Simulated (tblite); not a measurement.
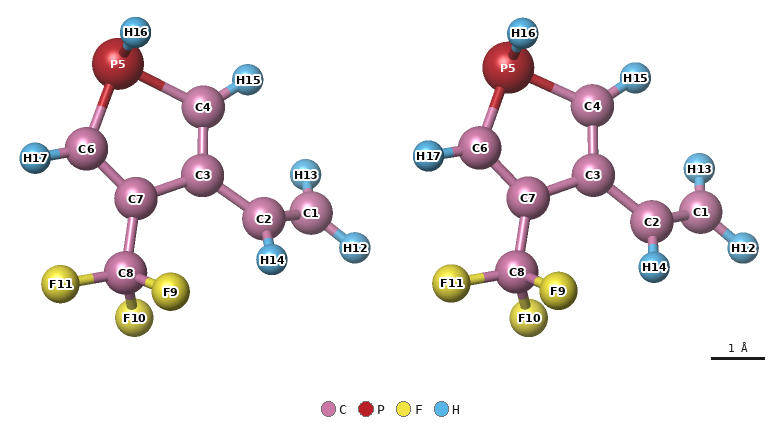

Two geometries of C7H6F3P, drawn at one scale. One is the start of a relaxation, the other its converged end. Style: ball-and-stick. Shown at a tilt.

These are results of GFN2-xTB geometry optimisation, gas phase (tblite 0.8.0), not measurements. 

### Which of the two is the end point?

The right one is the relaxed one. The energy falls by 0.206 eV in 61 geometry steps. The largest move after the best rigid fit is that of H14, 0.25 Å. Largest moves by element: H 0.25 Å, F 0.11 Å, P 0.09 Å, C 0.09 Å. Among the contacts that change: C4–P5 1.871 → 1.795 Å, P5–C6 1.860 → 1.801 Å, C1–C2 1.357 → 1.327 Å, C3–C7 1.481 → 1.455 Å. Bond angles that change, for instance: C2–C3–C4 122.1° → 125.8°, C1–C2–H14 117.5° → 119.7°, C6–P5–H16 98.4° → 96.1°. The run took 0.45 s on 1 thread of Arm Neoverse V1, on a shared host.
